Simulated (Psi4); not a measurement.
# One shape, several levels: triplet C4H2N2

Wanted: a comparison of 3 runs (UHF/6-31G*, UMP2/6-31G*, UCCSD/6-31G*) of triplet C4H2N2. 

Program for the calculation: Psi4 1.11.

## 1. Starting point

C4H2N2 has 8 atoms, charge 0, and is taken as a triplet. As SMILES of the parent species, `N#C/C=C/C#N`. The coordinates come from a PBE0-D4/def2-TZVP relaxation. That shape belongs to the parent species and isn't relaxed for this state.

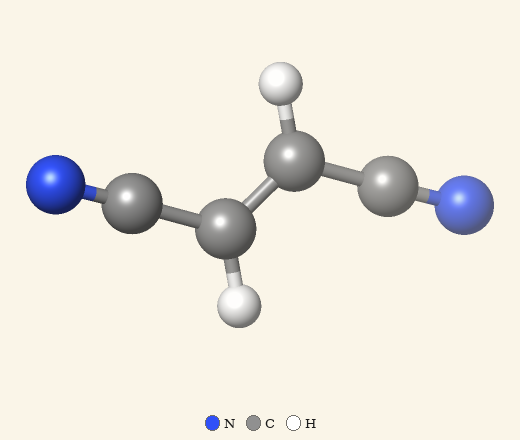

Viewed from a chosen angle; nitrogen blue, carbon grey, hydrogen white.

## 2. The energy at UHF/6-31G(d) (spherical functions) (run 1)

Input file run_ase.py:

```python
import numpy as np
from ase.calculators.psi4 import Psi4
from ase import Atoms

mol = Atoms(['N', 'C', 'C', 'C', 'C', 'N', 'H', 'H'], positions=[
    [1.244320, -2.464580, 1.128590],
    [0.953880, -1.434180, 0.703710],
    [0.623540, -0.156980, 0.183070],
    [-0.623580, 0.156950, -0.183090],
    [-0.953900, 1.434180, -0.703690],
    [-1.244220, 2.464600, -1.128590],
    [1.432450, 0.559890, 0.094000],
    [-1.432500, -0.559890, -0.093990],
])
calc = Psi4(atoms=mol, method='scf', basis='6-31G*', memory='2200MB', num_threads=1, charge=0, multiplicity=3, label='psi4-calc', reference='uhf')
calc.psi4.set_options({'puream': True, 'e_convergence': 1e-09, 'd_convergence': 1e-08, 'scf_type': 'pk', 'maxiter': 100})
mol.calc = calc

print(f'energy: {mol.get_potential_energy():.6f} eV')
```

The run is started by

```console
$ python run_ase.py
```

psi4-calc.dat:

```text
[...]
  Running in c1 symmetry.
[...]
  Nuclear repulsion =  163.069810007038711
[...]
  Multiplicity = 3
[...]
  Nalpha       = 21
  Nbeta        = 19
[...]
    Number of basis functions: 88
[...]
   @UHF iter   1:  -261.22868415305169   -1.26183e+00   5.56697e-03 DIIS/ADIIS
[...]
   @UHF iter  19:  -261.40848681836837   -9.66338e-13   4.10897e-09 DIIS
[...]
   @S^2 Observed:                2.310197084E+00
[...]
    Orbital Energies [Eh]
    ---------------------
    Alpha Occupied:
       1A    -15.621437     2A    -15.621435     3A    -11.327838
       4A    -11.326455     5A    -11.294586     6A    -11.294580
       7A     -1.280853     8A     -1.275267     9A     -1.192453
      10A     -0.982245    11A     -0.780372    12A     -0.752710
      13A     -0.644713    14A     -0.643303    15A     -0.607908
      16A     -0.593784    17A     -0.567159    18A     -0.516250
      19A     -0.515815    20A     -0.510837    21A     -0.328740
    Alpha Virtual:
      22A      0.158241    23A      0.181589    24A      0.227316
      25A      0.231423    26A      0.257142    27A      0.280863
[...]
  @UHF Final Energy:  -261.40848681836837
   => Energetics <=
    Nuclear Repulsion Energy =            163.0698100070387113
    One-Electron Energy =                -675.0956844922684468
    Two-Electron Energy =                 250.6173876668613332
    Total Energy =                       -261.4084868183683739
  UHF NO Occupations:
  HONO-2 :   19  A 1.9434663
  HONO-1 :   20  A 1.0000000
[...]
 Multipole Moments:
 ------------------------------------------------------------------------------------
     Multipole            Electronic (a.u.)      Nuclear  (a.u.)        Total (a.u.)
 ------------------------------------------------------------------------------------
 L = 1.  Multiply by 2.5417464519 to convert [e a0] to [Debye]
 Dipole X            :         -0.0000188           -0.0000623           -0.0000811
 Dipole Y            :         -0.0000234            0.0000019           -0.0000215
 Dipole Z            :          0.0000087            0.0000091            0.0000178
 Magnitude           :                                                    0.0000858
[...]
```

The script printed:

```text
energy: -7113.287245 eV
```

Wall time 6 s (1 thread of Intel Xeon Platinum 8259CL at 2.50GHz (Skylake/Cascade Lake), shared host); peak memory 0.31 GiB.

## 3. The energy at UMP2/6-31G(d) (spherical functions) (run 2)

Input file c4h2n2.xyz:

```xyz
8
C4H2N2
N      1.244320    -2.464580     1.128590
C      0.953880    -1.434180     0.703710
C      0.623540    -0.156980     0.183070
C     -0.623580     0.156950    -0.183090
C     -0.953900     1.434180    -0.703690
N     -1.244220     2.464600    -1.128590
H      1.432450     0.559890     0.094000
H     -1.432500    -0.559890    -0.093990
```

Input file c4h2n2.py:

```python
import psi4

psi4.set_memory('2200 MB')
psi4.set_num_threads(1)
psi4.core.set_output_file('run.log', False)

with open('c4h2n2.xyz') as f:
    atoms = ''.join(f.readlines()[2:])
m = psi4.geometry('0 3\n' + atoms + 'symmetry c1')

psi4.set_options({
    'basis': '6-31G*',
    'reference': 'uhf',
    'puream': True,
    'e_convergence': 1e-09,
    'd_convergence': 1e-08,
    'scf_type': 'pk',
    'num_frozen_docc': 6,
    'mp2_type': 'conv',
    'maxiter': 100,
})

result, w = psi4.energy("mp2", return_wfn=True)
print(f'mp2 energy: {result:.10f} Eh')
```

The run is started by

```console
$ python c4h2n2.py
```

run.log:

```text
[...]
  Running in c1 symmetry.
[...]
  Nuclear repulsion =  163.069810007038711
[...]
  Multiplicity = 3
[...]
  Nalpha       = 21
  Nbeta        = 19
[...]
    Number of basis functions: 88
[...]
   @UHF iter   1:  -261.22868415305192   -1.26183e+00   5.56697e-03 DIIS/ADIIS
[...]
   @UHF iter  19:  -261.40848681836854   -1.59162e-12   4.10897e-09 DIIS
[...]
   @S^2 Observed:                2.310197084E+00
[...]
    Orbital Energies [Eh]
    ---------------------
    Alpha Occupied:
       1A    -15.621437     2A    -15.621435     3A    -11.327838
       4A    -11.326455     5A    -11.294586     6A    -11.294580
       7A     -1.280853     8A     -1.275267     9A     -1.192453
      10A     -0.982245    11A     -0.780372    12A     -0.752710
      13A     -0.644713    14A     -0.643303    15A     -0.607908
      16A     -0.593784    17A     -0.567159    18A     -0.516250
      19A     -0.515815    20A     -0.510837    21A     -0.328740
    Alpha Virtual:
      22A      0.158241    23A      0.181589    24A      0.227316
      25A      0.231423    26A      0.257142    27A      0.280863
[...]
  @UHF Final Energy:  -261.40848681836854
   => Energetics <=
    Nuclear Repulsion Energy =            163.0698100070387113
    One-Electron Energy =                -675.0956844922687878
    Two-Electron Energy =                 250.6173876668615890
    Total Energy =                       -261.4084868183685444
  UHF NO Occupations:
  HONO-2 :   19  A 1.9434663
  HONO-1 :   20  A 1.0000000
[...]
 Multipole Moments:
 ------------------------------------------------------------------------------------
     Multipole            Electronic (a.u.)      Nuclear  (a.u.)        Total (a.u.)
 ------------------------------------------------------------------------------------
 L = 1.  Multiply by 2.5417464519 to convert [e a0] to [Debye]
 Dipole X            :         -0.0000188           -0.0000623           -0.0000811
 Dipole Y            :         -0.0000234            0.0000019           -0.0000215
 Dipole Z            :          0.0000087            0.0000091            0.0000178
 Magnitude           :                                                    0.0000858
[...]
	SCS-MP2 Total Energy (a.u.)        :  -262.09958804825141
	SOS-MP2 Total Energy (a.u.)        :  -262.08735524058091
	SCSN-MP2 Total Energy (a.u.)       :  -261.74880106358245
[...]
	SOS-PI-MP2 Total Energy (a.u.)     :  -262.13957588844340
[...]
	MP2 Total Energy (a.u.)            :  -262.12405366359229
[...]
```

Standard output:

```text
mp2 energy: -262.1240536636 Eh
```

Run time: 11 s. Hardware: 1 thread of Intel Xeon Platinum 8259CL at 2.50GHz (Skylake/Cascade Lake), shared host; peak memory 0.44 GiB.

## 4. A single-point energy at UCCSD/6-31G(d) (spherical functions) (run 3)

Input file c4h2n2.py:

```python
import psi4

psi4.set_memory('2200 MB')
psi4.set_num_threads(1)
psi4.core.set_output_file('psi4.out', False)

mol = psi4.geometry("""
0 3
N      1.244320    -2.464580     1.128590
C      0.953880    -1.434180     0.703710
C      0.623540    -0.156980     0.183070
C     -0.623580     0.156950    -0.183090
C     -0.953900     1.434180    -0.703690
N     -1.244220     2.464600    -1.128590
H      1.432450     0.559890     0.094000
H     -1.432500    -0.559890    -0.093990
symmetry c1
no_reorient
no_com
""")

options = {'basis': '6-31G*', 'reference': 'uhf', 'puream': True, 'e_convergence': 1e-09, 'd_convergence': 1e-08, 'scf_type': 'pk', 'num_frozen_docc': 6, 'maxiter': 100}
psi4.set_options(options)

e_tot, wfn = psi4.energy("ccsd", molecule=mol, return_wfn=True)
print(f'ccsd energy: {e_tot:.10f} Eh')
```

The run is started by

```console
$ python c4h2n2.py
```

psi4.out:

```text
[...]
  Running in c1 symmetry.
[...]
  Nuclear repulsion =  163.069810007038711
[...]
  Multiplicity = 3
[...]
  Nalpha       = 21
  Nbeta        = 19
[...]
    Number of basis functions: 88
[...]
   @UHF iter   1:  -261.22868415305186   -1.26183e+00   5.56697e-03 DIIS/ADIIS
[...]
   @UHF iter  19:  -261.40848681836837   -1.13687e-12   4.10897e-09 DIIS
[...]
   @S^2 Observed:                2.310197084E+00
[...]
    Orbital Energies [Eh]
    ---------------------
    Alpha Occupied:
       1A    -15.621437     2A    -15.621435     3A    -11.327838
       4A    -11.326455     5A    -11.294586     6A    -11.294580
       7A     -1.280853     8A     -1.275267     9A     -1.192453
      10A     -0.982245    11A     -0.780372    12A     -0.752710
      13A     -0.644713    14A     -0.643303    15A     -0.607908
      16A     -0.593784    17A     -0.567159    18A     -0.516250
      19A     -0.515815    20A     -0.510837    21A     -0.328740
    Alpha Virtual:
      22A      0.158241    23A      0.181589    24A      0.227316
      25A      0.231423    26A      0.257142    27A      0.280863
[...]
  @UHF Final Energy:  -261.40848681836837
   => Energetics <=
    Nuclear Repulsion Energy =            163.0698100070387113
    One-Electron Energy =                -675.0956844922686741
    Two-Electron Energy =                 250.6173876668615605
    Total Energy =                       -261.4084868183683739
  UHF NO Occupations:
  HONO-2 :   19  A 1.9434663
  HONO-1 :   20  A 1.0000000
[...]
 Multipole Moments:
 ------------------------------------------------------------------------------------
     Multipole            Electronic (a.u.)      Nuclear  (a.u.)        Total (a.u.)
 ------------------------------------------------------------------------------------
 L = 1.  Multiply by 2.5417464519 to convert [e a0] to [Debye]
 Dipole X            :         -0.0006291            0.0005480           -0.0000811
 Dipole Y            :          0.0000541           -0.0000756           -0.0000215
 Dipole Z            :         -0.0000011            0.0000189            0.0000178
 Magnitude           :                                                    0.0000858
[...]
      * MP2 total energy                      = -262.124053663592974
[...]
      * CCSD total energy                     = -262.184031217827112
```

On the terminal:

```text
ccsd energy: -262.1840312178 Eh
```

It took 2.2 min on 1 thread of Intel Xeon Platinum 8259CL at 2.50GHz (Skylake/Cascade Lake), shared host; peak memory 0.61 GiB.

## 5. The series

```csv
run,level,frozen core orbitals,mp2 type,energy (Eh),HOMO energy (eV),LUMO energy (eV),⟨S²⟩,wall time
1,UHF/6-31G* (spherical functions),0,–,-261.408487,-8.95,-1.06,2.310,6 s
2,UMP2/6-31G* (spherical functions),6,conv,-262.124054,-8.95,-1.06,2.310,11 s
3,UCCSD/6-31G* (spherical functions),6,–,-262.184031,-8.95,-1.06,2.310,2.2 min
```

## 6. Outcome

| quantity | value |
| --- | --- |
| run 3: total energy | -262.18403 Eh |
| run 3: HOMO energy (Hartree–Fock orbitals) (highest over α and β) | -8.95 eV |
| run 3: LUMO energy (Hartree–Fock orbitals) (lowest over α and β) | -1.06 eV |
| run 3: correlation energy (6 core orbitals frozen) | -775.5 mEh |
| run 3: ⟨S²⟩ of the reference determinant | 2.310 |
| run 3: T1 diagnostic | 0.050 |

In words: Below the UHF energy at the same shape and in the same basis (6-31G*): UMP2 -715.6 mEh; UCCSD -775.5 mEh. Spin contamination of the reference: run 1 ⟨S²⟩ = 2.31, run 2 ⟨S²⟩ = 2.31, run 3 ⟨S²⟩ = 2.31. All runs together took 2.5 min, the longest 2.2 min.
